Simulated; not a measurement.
# Sr3B: structure types compared

Which of 2 starting structures gives the lowest energy for Sr3B? Each is relaxed alike.

Program: an electronic-structure code. Level of theory: DFT PBE, scalar-relativistic, plane waves, PAW. These are calculated values, not measurements.

1 further run of the same task is left out (it didn't finish).

### 1 The structure to begin with

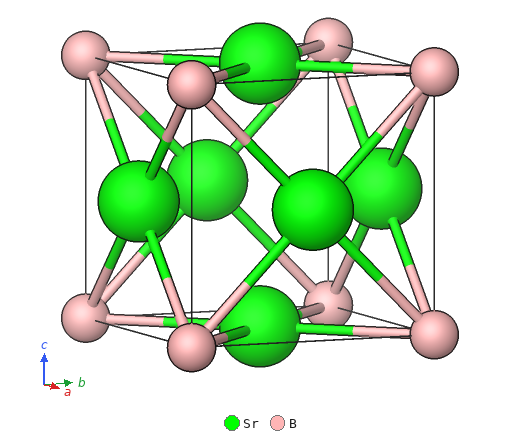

The starting structure, seen slightly off an axis (strontium green, boron pink). Atoms on the faces are drawn again on the opposite ones.

Structure file:

```cif
data_structure
_symmetry_space_group_name_H-M 'P 1'
_symmetry_Int_Tables_number 1
_cell_length_a 4.6704
_cell_length_b 4.6704
_cell_length_c 4.6704
_cell_angle_alpha 90.000
_cell_angle_beta 90.000
_cell_angle_gamma 90.000
_cell_volume 101.87
loop_
_atom_site_label
_atom_site_type_symbol
_atom_site_fract_x
_atom_site_fract_y
_atom_site_fract_z
_atom_site_occupancy
Sr1 Sr 0.00000 0.50000 0.50000 1
Sr2 Sr 0.50000 0.00000 0.50000 1
Sr3 Sr 0.50000 0.50000 0.00000 1
B1 B 0.00000 0.00000 0.00000 1
```

This is candidate A: Cu3Au (L1_2) type (Pm-3m, No. 221).

### 2 Quick check of gap, pressure and forces (candidate A)

Input file input.yaml:

```yaml
crystal:
  lattice:
    - [4.670375677, 0.0, 0.0]
    - [0.0, 4.670375677, 0.0]
    - [0.0, 0.0, 4.670375677]
  atoms:
    - { symbol: Sr, position: [0.0, 0.5, 0.5] }
    - { symbol: Sr, position: [0.5, 0.0, 0.5] }
    - { symbol: Sr, position: [0.5, 0.5, 0.0] }
    - { symbol: B, position: [0.0, 0.0, 0.0] }
basis:
  ecutwfc: 420
kpoints:
  mp_grid: { grid: [4, 4, 4] }
hamiltonian:
  xc: pbe
scf:
  occupations: { method: gaussian, width: 0.1 }
  lower_state_search: "off"
output:
  forces: true
  stress: true
  eigenvalues: true
```

Launch:

```bash
> dft run input.yaml --threads 1 --pin off --max-ram 2560MiB --backend cpu --events-out ev --progress --plain --runs-dir out
```

The log of the run, shortened:

```text
[...]
SCF converged after 7 iterations
Free energy (F): -10784.688706 eV
[...]
E sigma→0 (E₀):  -10784.672634 eV
Entropy (-TS):   -0.032146 eV (-8.036 meV/atom)
Fermi energy:    9.443362 eV
[...]
--- Forces (eV/Å), atoms counted from 1 ---
  atom   1  Sr    -0.00000000     0.00000000    -0.00000000
  atom   2  Sr    -0.00000000     0.00000000     0.00000000
  atom   3  Sr    -0.00000000     0.00000000     0.00000000
  atom   4  B     -0.00000000     0.00000000    -0.00000000
[...]
--- Stress (GPa, compression-positive) ---
        7.078173      -0.000000       0.000000
       -0.000000       7.078173       0.000000
        0.000000       0.000000       7.078173
  P = ⅓ Tr σ = 7.0782 GPa (70.782 kbar)
--- Band table (eV; the first three rows and the last of 10) ---
  k-point 0: bands = ["-26.3249", "-25.9922", "-25.9922", "-8.9500", "-8.9500", "-8.9500", "-8.0161", "-8.0161", "-8.0161", "-7.6667", "-7.6667", "-7.6667", "3.4870", "6.8358", "9.5986", "9.5986", "9.9341", "9.9341", "9.9341", "10.4498", "10.4498"]
[...]
```

Wall time 1.3 s (1 thread of Arm Neoverse V2, shared host); peak memory 0.3 GiB.

Read-out: pressure 7.1 GPa, largest force 0.00 eV/Å, gap on this mesh none (metal). With stress or forces this large, a rough relaxation on a coarse mesh goes ahead of the careful one.

### 3 Coarse relaxation (candidate A)

Edit input.yaml of step 2 so:

```diff
@@ -23 +23,6 @@
   eigenvalues: true
+relax:
+  adjacent_minimum: "off"
+  f_tol: 0.04
+  max_steps: 70
+  cell: { stress_tol: 0.4 }
```

Launch:

```bash
> dft run input.yaml --threads 1 --pin off --max-ram 2560MiB --backend cpu --events-out ev --progress --plain --runs-dir out
```

The log of the run:

```text
Warning: RAYON_NUM_THREADS=1 ignored (pool sized by the plan → 1); use --threads N
Engine: dft, aarch64-unknown-linux-gnu
Pseudopotentials: kind: paw
Pseudopotential: Sr, paw, valence charge 10, recommended cutoff 420 eV (normal), Sr.paw
Pseudopotential: B, paw, valence charge 3, recommended cutoff 420 eV (normal), B.paw
Functional definition: PBE
  parameter kappa = 0.804
  parameter beta = 0.06672455060314922
  exchange = pbe_x(kappa = kappa, mu = beta*pi^2/3)
  correlation = pbe_c(beta = beta)
Crystal: 4 atoms, lattice volume = 101.872 Å³
Basis set: ecut = 420 eV, 1935 PW (Γ), exchange–correlation on 64×64×64 points (8 copies of the dense FFT grid, shifted against one another)
Bands: 21, of which v1, the nominal top of the filled ones, is band 17 counted from 1 (16 counted from 0)
Symmetry: 48 space group operations
Space group: Pm-3m (ITA 221), of the structure as read, at distance tolerance 4.7e-5 Å
k-points: 10 of 64
Non-local potential: Sr, projectors of the file, l = 0: 3, l = 1: 2, l = 2: 2
Non-local potential: B, projectors of the file, l = 0: 2, l = 1: 2, l = 2: 1
PAW form: soft (Blöchl's): semilocal exchange-correlation on the pseudo side does not see the compensation charge
PAW one-centre angular grid: Sr, 110 points (default); XC on 64 Gauss nodes
PAW one-centre angular grid: B, 110 points (default); XC on 64 Gauss nodes
Initial density: superposition of atomic densities (neutral atoms: chi_scale 0, normalization atom), corrected by the library's trained network
Initial wavefunctions: pseudopotential atomic-orbital guess
Functional: x = pbe(κ = 0.804, μ = 0.2195149727645171), c = pbe(β = 0.06672455060314922)
SCF iter   1: F=—  HF=-10784.693501 eV  |F-HF|=—  |Δ(HF+E_count)|=         —  Δρ=3.51e-3  dr2=2.76e-2  ethr=1.77e-3  ⟨swp⟩=10.4  Hψ=1365  notcnv=0
preconditioner: auto → Kerker (q_TF=auto, 2.261 Å⁻¹)  [metal: Δε(μ)=0.045 eV  Ē_g=13.849 eV  σ=0.100 eV  W_gap=0.24  n_scr=18 (ndim 8)  ℏωp=19.1 eV  f_vac=0.000  D(μ)=6.21/eV (n_scr^D=80)]
SCF iter   2: F=—  HF=-10784.690033 eV  |F-HF|=—  |Δ(HF+E_count)|=   3.47e-3  Δρ=1.70e-3  dr2=5.99e-3  ethr=8.38e-5  ⟨swp⟩=2.0  Hψ=338  notcnv=0
SCF iter   3: F=—  HF=-10784.689062 eV  |F-HF|=—  |Δ(HF+E_count)|=   9.71e-4  Δρ=8.62e-4  dr2=1.54e-3  ethr=1.82e-5  ⟨swp⟩=1.1  Hψ=220  notcnv=0
SCF iter   4: F=—  HF=-10784.688747 eV  |F-HF|=—  |Δ(HF+E_count)|=   3.15e-4  Δρ=1.89e-4  dr2=3.59e-5  ethr=4.66e-6  ⟨swp⟩=2.4  Hψ=346  notcnv=0
SCF iter   5: F=—  HF=-10784.688706 eV  |F-HF|=—  |Δ(HF+E_count)|=   4.15e-5  Δρ=3.76e-5  dr2=1.79e-6  ethr=1.09e-7  ⟨swp⟩=2.0  Hψ=349  notcnv=0
SCF iter   6: F=—  HF=-10784.688706 eV  |F-HF|=—  |Δ(HF+E_count)|=   5.34e-7  Δρ=1.03e-5  dr2=1.41e-7  ethr=5.44e-9  ⟨swp⟩=2.0  Hψ=229  notcnv=0
SCF iter   7: F=-10784.688706 eV  HF=-10784.688706 eV  |F-HF|=1.17e-9  |Δ(HF+E_count)|=   3.26e-8  Δρ=1.99e-6  dr2=4.98e-9  ethr=3.03e-10  ⟨swp⟩=7.1  Hψ=993  notcnv=0
SCF 1 converged in 7 iterations: F = -10784.688706 eV  dr2 = 4.98e-9
relax step   1: F+E_penalty+E_count = -10784.68870645 eV  Δ(F+E_penalty+E_count) = +0.000e0 eV  max|allowed force component| = 6.061e-29 eV/Å  Δτ_max = 0.0000 Å  P = +7.078 GPa  Ω = 101.872 Å³  (7 SCF iters, dr2 threshold 1.00e-7 eV, accepted)
Crystal: 4 atoms, lattice volume = 117.509 Å³
Basis set: ecut = 420 eV, 2301 PW (Γ), exchange–correlation on 64×64×64 points (8 copies of the dense FFT grid, shifted against one another)
Initial density: handed on by an earlier stage of this run
Initial wavefunctions: those handed on with the density
iter 1 solved again at ethr=2.27e-4 eV; its pass at ethr=3.10e-3 eV (dr2=7.49e-2 eV) is discarded
SCF iter   1: F=—  HF=-10785.135088 eV  |F-HF|=—  |Δ(HF+E_count)|=         —  Δρ=5.68e-3  dr2=7.76e-2  ethr=2.27e-4  ⟨swp⟩=1.0  Hψ=1300  notcnv=0
preconditioner: auto → Kerker (q_TF=auto, 2.208 Å⁻¹)  [metal: Δε(μ)=0.041 eV  Ē_g=3.139 eV  σ=0.100 eV  W_gap=0.23  n_scr=18 (ndim 8)  ℏωp=10.3 eV  f_vac=0.000  D(μ)=7.22/eV (n_scr^D=80)]
SCF iter   2: F=—  HF=-10785.122933 eV  |F-HF|=—  |Δ(HF+E_count)|=   1.22e-2  Δρ=2.67e-3  dr2=1.27e-2  ethr=2.27e-4  ⟨swp⟩=2.0  Hψ=252  notcnv=0
SCF iter   3: F=—  HF=-10785.120545 eV  |F-HF|=—  |Δ(HF+E_count)|=   2.39e-3  Δρ=1.16e-3  dr2=2.86e-3  ethr=3.84e-5  ⟨swp⟩=2.3  Hψ=344  notcnv=0
SCF iter   4: F=—  HF=-10785.120071 eV  |F-HF|=—  |Δ(HF+E_count)|=   4.74e-4  Δρ=3.00e-4  dr2=1.20e-4  ethr=8.66e-6  ⟨swp⟩=2.5  Hψ=345  notcnv=0
SCF iter   5: F=—  HF=-10785.120207 eV  |F-HF|=—  |Δ(HF+E_count)|=   1.36e-4  Δρ=4.81e-5  dr2=5.33e-6  ethr=3.64e-7  ⟨swp⟩=2.1  Hψ=239  notcnv=0
SCF iter   6: F=-10785.120208 eV  HF=-10785.120208 eV  |F-HF|=1.06e-8  |Δ(HF+E_count)|=   9.21e-7  Δρ=8.56e-6  dr2=7.88e-8  ethr=1.21e-9  ⟨swp⟩=6.1  Hψ=1237  notcnv=0
SCF 2 converged in 6 iterations: F = -10785.120208 eV  dr2 = 7.88e-8
relax step   2: F+E_penalty+E_count = -10785.12020788 eV  Δ(F+E_penalty+E_count) = -4.315e-1 eV  max|allowed force component| = 3.024e-30 eV/Å  Δτ_max = 0.0000 Å  P = +2.392 GPa  Ω = 117.509 Å³  energy of the carried Pulay correction = -1.907e-3 eV  (6 SCF iters, dr2 threshold 4.00e-7 eV, accepted)
Crystal: 4 atoms, lattice volume = 127.469 Å³
Basis set: ecut = 420 eV, 2517 PW (Γ), exchange–correlation on 64×64×64 points (8 copies of the dense FFT grid, shifted against one another)
iter 1 solved again at ethr=4.73e-5 eV; its pass at ethr=3.10e-3 eV (dr2=1.56e-2 eV) is discarded
SCF iter   1: F=—  HF=-10785.215928 eV  |F-HF|=—  |Δ(HF+E_count)|=         —  Δρ=2.56e-3  dr2=1.62e-2  ethr=4.73e-5  ⟨swp⟩=1.1  Hψ=1284  notcnv=0
preconditioner: auto → Kerker (q_TF=auto, 2.178 Å⁻¹)  [metal: Δε(μ)=0.047 eV  Ē_g=3.085 eV  σ=0.100 eV  W_gap=0.25  n_scr=26 (ndim 8)  ℏωp=9.9 eV  f_vac=0.000  D(μ)=6.88/eV (n_scr^D=80)]
SCF iter   2: F=—  HF=-10785.213963 eV  |F-HF|=—  |Δ(HF+E_count)|=   1.96e-3  Δρ=1.20e-3  dr2=2.04e-3  ethr=4.73e-5  ⟨swp⟩=2.0  Hψ=248  notcnv=0
SCF iter   3: F=—  HF=-10785.213895 eV  |F-HF|=—  |Δ(HF+E_count)|=   6.89e-5  Δρ=4.28e-4  dr2=3.45e-4  ethr=6.20e-6  ⟨swp⟩=2.5  Hψ=347  notcnv=0
SCF iter   4: F=—  HF=-10785.214147 eV  |F-HF|=—  |Δ(HF+E_count)|=   2.52e-4  Δρ=1.34e-4  dr2=2.91e-5  ethr=1.04e-6  ⟨swp⟩=2.9  Hψ=346  notcnv=0
SCF iter   5: F=—  HF=-10785.214153 eV  |F-HF|=—  |Δ(HF+E_count)|=   6.25e-6  Δρ=2.01e-5  dr2=6.48e-7  ethr=8.81e-8  ⟨swp⟩=2.0  Hψ=253  notcnv=0
SCF iter   6: F=-10785.214153 eV  HF=-10785.214153 eV  |F-HF|=6.44e-9  |Δ(HF+E_count)|=   2.78e-7  Δρ=4.63e-6  dr2=2.85e-8  ethr=1.21e-9  ⟨swp⟩=7.2  Hψ=1011  notcnv=0
SCF 3 converged in 6 iterations: F = -10785.214153 eV  dr2 = 2.85e-8
relax step   3: F+E_penalty+E_count = -10785.21415343 eV  Δ(F+E_penalty+E_count) = -9.395e-2 eV  max|allowed force component| = 8.357e-30 eV/Å  Δτ_max = 0.0000 Å  P = +0.690 GPa  Ω = 127.469 Å³  energy of the carried Pulay correction = -2.987e-3 eV  (6 SCF iters, dr2 threshold 4.00e-7 eV, accepted)
Crystal: 4 atoms, lattice volume = 132.006 Å³
Basis set: ecut = 420 eV, 2553 PW (Γ), exchange–correlation on 64×64×64 points (8 copies of the dense FFT grid, shifted against one another)
iter 1 solved again at ethr=3.58e-6 eV; its pass at ethr=3.10e-3 eV (dr2=1.18e-3 eV) is discarded
SCF iter   1: F=—  HF=-10785.223114 eV  |F-HF|=—  |Δ(HF+E_count)|=         —  Δρ=8.28e-4  dr2=1.17e-3  ethr=3.58e-6  ⟨swp⟩=3.1  Hψ=1491  notcnv=0
preconditioner: auto → Kerker (q_TF=auto, 2.165 Å⁻¹)  [metal: Δε(μ)=0.026 eV  Ē_g=3.082 eV  σ=0.100 eV  W_gap=0.15  n_scr=26 (ndim 8)  ℏωp=9.7 eV  f_vac=0.000  D(μ)=6.31/eV (n_scr^D=56)]
SCF iter   2: F=—  HF=-10785.222987 eV  |F-HF|=—  |Δ(HF+E_count)|=   1.26e-4  Δρ=4.51e-4  dr2=3.65e-4  ethr=3.55e-6  ⟨swp⟩=1.9  Hψ=230  notcnv=0
SCF iter   3: F=—  HF=-10785.223156 eV  |F-HF|=—  |Δ(HF+E_count)|=   1.69e-4  Δρ=1.25e-4  dr2=4.59e-5  ethr=1.11e-6  ⟨swp⟩=2.9  Hψ=353  notcnv=0
SCF iter   4: F=—  HF=-10785.223158 eV  |F-HF|=—  |Δ(HF+E_count)|=   1.65e-6  Δρ=4.74e-5  dr2=3.78e-6  ethr=1.39e-7  ⟨swp⟩=2.0  Hψ=257  notcnv=0
SCF iter   5: F=-10785.223158 eV  HF=-10785.223158 eV  |F-HF|=2.95e-8  |Δ(HF+E_count)|=   5.85e-7  Δρ=9.62e-6  dr2=2.10e-7  ethr=1.21e-9  ⟨swp⟩=5.4  Hψ=1075  notcnv=0
SCF 4 converged in 5 iterations: F = -10785.223158 eV  dr2 = 2.10e-7
relax step   4: F+E_penalty+E_count = -10785.22315813 eV  Δ(F+E_penalty+E_count) = -9.005e-3 eV  max|allowed force component| = 3.792e-30 eV/Å  Δτ_max = 0.0000 Å  P = -0.006 GPa  Ω = 132.006 Å³  energy of the carried Pulay correction = -3.449e-3 eV  (5 SCF iters, dr2 threshold 4.00e-7 eV, accepted)
Basis set: ecut = 420 eV, 2553 PW (Γ), exchange–correlation on 72×72×72 points (8 copies of the dense FFT grid, shifted against one another)
Initial wavefunctions: pseudopotential atomic-orbital guess (no wavefunctions were taken with the density)
iter 1 solved again at ethr=8.51e-7 eV; its pass at ethr=3.10e-3 eV (dr2=2.81e-4 eV) is discarded
SCF iter   1: F=—  HF=-10785.230715 eV  |F-HF|=—  |Δ(HF+E_count)|=         —  Δρ=2.07e-4  dr2=2.35e-5  ethr=8.51e-7  ⟨swp⟩=3.6  Hψ=1921  notcnv=0
preconditioner: auto → Kerker (q_TF=auto, 2.165 Å⁻¹)  [metal: Δε(μ)=0.027 eV  Ē_g=3.087 eV  σ=0.100 eV  W_gap=0.15  n_scr=26 (ndim 8)  ℏωp=9.7 eV  f_vac=0.000  D(μ)=6.31/eV (n_scr^D=56)]
SCF iter   2: F=—  HF=-10785.230742 eV  |F-HF|=—  |Δ(HF+E_count)|=   2.68e-5  Δρ=1.09e-4  dr2=2.02e-6  ethr=7.12e-8  ⟨swp⟩=2.0  Hψ=259  notcnv=0
SCF iter   3: F=—  HF=-10785.230765 eV  |F-HF|=—  |Δ(HF+E_count)|=   2.33e-5  Δρ=5.04e-5  dr2=5.30e-7  ethr=6.11e-9  ⟨swp⟩=2.0  Hψ=257  notcnv=0
SCF iter   4: F=—  HF=-10785.230771 eV  |F-HF|=—  |Δ(HF+E_count)|=   5.48e-6  Δρ=9.91e-6  dr2=2.79e-8  ethr=1.61e-9  ⟨swp⟩=2.0  Hψ=257  notcnv=0
SCF iter   5: F=-10785.230771 eV  HF=-10785.230771 eV  |F-HF|=6.58e-10  |Δ(HF+E_count)|=   1.99e-7  Δρ=9.07e-7  dr2=1.14e-9  ethr=7.76e-12  ⟨swp⟩=4.7  Hψ=999  notcnv=0
SCF 5 converged in 5 iterations: F = -10785.230771 eV  dr2 = 1.14e-9
relax step   5: F+E_penalty+E_count = -10785.23077114 eV  Δ(F+E_penalty+E_count) = -7.613e-3 eV  max|allowed force component| = 5.321e-30 eV/Å  Δτ_max = 0.0000 Å  P = +0.044 GPa  Ω = 132.006 Å³  stress off target by 4.38e-2 GPa  SCF on the basis re-selected at this cell (its energy is not comparable with the rows above)  (5 SCF iters)
basis re-selected at this cell: Δ(F+E_penalty+E_count) = -7.613e-3 eV, ΔP = +0.050 GPa vs the last step (what re-selecting the basis moved, of the pressure what is left beyond the Pulay correction that the steps carried, after the strain that the cell walked since its last selection, with what the two solves' SCF thresholds leave and, on support functions, any second-order correction that the steps lacked; it is no measure of the basis error at this ecutwfc). The dense FFT grid was sized anew with the basis: this SCF ran on 36×36×36 points, the steps before it on 32×32×32, so part of this shift can come from that change (see relax.cell in the input reference). This SCF's stress stands 4.38e-2 GPa from its target on what of the cell is left free (relax.cell.stress_tol is 4.00e-1 GPa) and its largest allowed force component is 5.32e-30 eV/Å (relax.f_tol is 4.00e-2 eV/Å): within both
SCF converged after 5 iterations
Free energy (F): -10785.230771 eV
Harris-Foulkes:  -10785.230771 eV  (|F-HF|=6.58e-10)
Internal energy: -10785.199162 eV  (E = F + TS)
E sigma→0 (E₀):  -10785.214967 eV
Entropy (-TS):   -0.031609 eV (-7.902 meV/atom)
Fermi energy:    6.850653 eV
--- Per-component energies (eV) ---
  E_band       = -327.459733
  E_kinetic    = 769.686769
  E_local      = -2092.462248  (includes V_loc(G=0)·N_el)
  E_nonlocal   = 620.432511
  E_hartree    = 507.746674
  E_xc         = -546.151840
  E_vxc        = -516.532428  (∫ρ·V_xc dr)
  E_paw        = -8162.254471  (= ΣΔE_a)
  E_vpaw       = -124.078462  (= ΣTr[D̂ρ^β])
  E_aug_tail   = -0.000005  (compensation charges beyond the density's cutoff)
  E_ewald      = -1882.196552
  E_smearing   = -0.031609  (= −TS)
  E_closure    = -0.000000  (closes the sum)
  Σ components = -10785.230771   (vs F -10785.230771, Δ=0.00e0)
--- Forces (eV/Å), atoms counted from 1 ---
  atom   1  Sr     0.00000000     0.00000000    -0.00000000
  atom   2  Sr    -0.00000000    -0.00000000     0.00000000
  atom   3  Sr    -0.00000000     0.00000000     0.00000000
  atom   4  B      0.00000000    -0.00000000     0.00000000
  max |Σ_I F_I| component: 8.17e-30 eV/Å
--- Stress (GPa, compression-positive) ---
        0.043758      -0.000000       0.000000
        0.000000       0.043758      -0.000000
        0.000000      -0.000000       0.043758
  P = ⅓ Tr σ = 0.0438 GPa (0.438 kbar)
--- Band table (eV; the first three rows and the last of 10) ---
  k-point 0: bands = ["-29.1086", "-28.9842", "-28.9842", "-11.4308", "-11.4308", "-11.4308", "-10.9844", "-10.9844", "-10.9844", "-10.7951", "-10.7951", "-10.7951", "1.3252", "4.6434", "7.2203", "7.2203", "7.5663", "7.5663", "7.5663", "7.6743", "7.6743"]
  k-point 1: bands = ["-29.0928", "-29.0001", "-28.9840", "-11.3816", "-11.3816", "-11.3519", "-11.0063", "-11.0063", "-10.9927", "-10.9039", "-10.8277", "-10.8277", "1.6017", "4.7883", "6.1674", "7.0489", "7.0489", "7.7313", "7.8558", "8.2677", "8.4174"]
  k-point 2: bands = ["-29.0672", "-29.0257", "-28.9839", "-11.3159", "-11.3159", "-11.1543", "-11.1312", "-11.0492", "-11.0492", "-11.0010", "-10.8557", "-10.8557", "1.9579", "4.4803", "6.3232", "6.8290", "6.8290", "8.0962", "8.5062", "8.5467", "9.1425"]
  k-point 9: bands = ["-29.0248", "-29.0248", "-29.0248", "-11.7116", "-11.3365", "-11.3365", "-11.3365", "-10.8475", "-10.8475", "-10.7740", "-10.7740", "-10.7740", "2.0257", "6.4774", "6.4774", "6.4774", "6.7530", "6.7530", "6.7530", "8.4246", "9.8333"]
--- Relaxed structure (4 steps of the walk, 4 accepted, 1 SCFs on fresh bases) ---
  F+E_penalty+E_count = -10785.23077114 eV   max|allowed force component| = 5.321e-30 eV/Å   (the final SCF, on the basis selected at the relaxed cell)
  cell:  # Å, volume = 132.0062 Å³
    - [5.091723493886162, 1.4444474582904269e-34, -2.5679065925163142e-33]
    - [4.012354050806742e-34, 5.091723493886162, -2.5679065925163143e-34]
    - [-2.0543252740130515e-33, -2.5679065925163143e-34, 5.091723493886162]
  atoms:
    - { symbol: Sr, position: [-1.5395203633092467e-33, 0.5, 0.5] }
    - { symbol: Sr, position: [0.5, 1.5120289282503453e-34, 0.5] }
    - { symbol: Sr, position: [0.5, 0.5, 5.498287011820745e-35] }
    - { symbol: B, position: [1.7869432788414706e-33, -1.7869432788411694e-34, 8.247430517728231e-35] }
```

It took 7.1 s on 1 thread of Arm Neoverse V2, shared host; peak memory 0.33 GiB.

The steps of the relaxation:

```csv
step,E - E(step 1) (eV/cell),largest force component (eV/Å),pressure (GPa),volume (Å³)
1,0.0000,0.0000,7.08,101.87
2,-0.4315,0.0000,2.39,117.51
3,-0.5254,0.0000,0.69,127.47
4,-0.5345,0.0000,-0.01,132.01
5,-0.5421,0.0000,0.04,132.01
```

Step 1 is the start. Step 5 repeats the geometry before it on a plane-wave basis chosen anew for that cell, so its energy need not be comparable with the rows above.

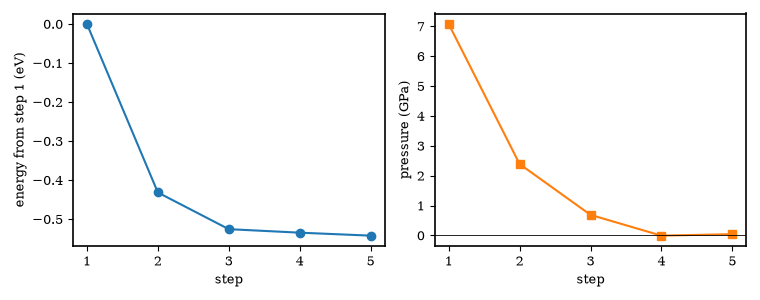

Energy and pressure along the relaxation.

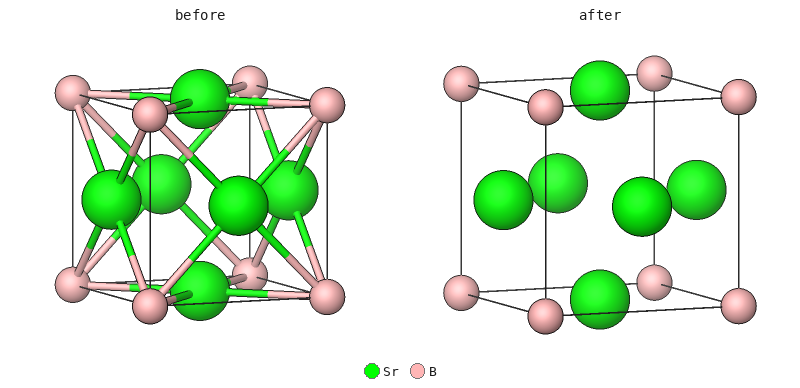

The structure before (left) and after (right) the relaxation, drawn at the same scale.

|  | before | after | change |
| --- | --- | --- | --- |
| a (Å) | 4.670 | 5.092 | +9.0 % |
| b (Å) | 4.670 | 5.092 | +9.0 % |
| c (Å) | 4.670 | 5.092 | +9.0 % |
| volume (Å³/atom) | 25.47 | 33.00 | +29.6 % |
| shortest distance (Å) | 3.302 | 3.600 | +9.0 % |
| space group (0.01 Å) | Pm-3m | Pm-3m | same |

Forces and stress were held to the start's 48 operations: a distortion of lower symmetry was not tested.

[end of part 1 of 4]
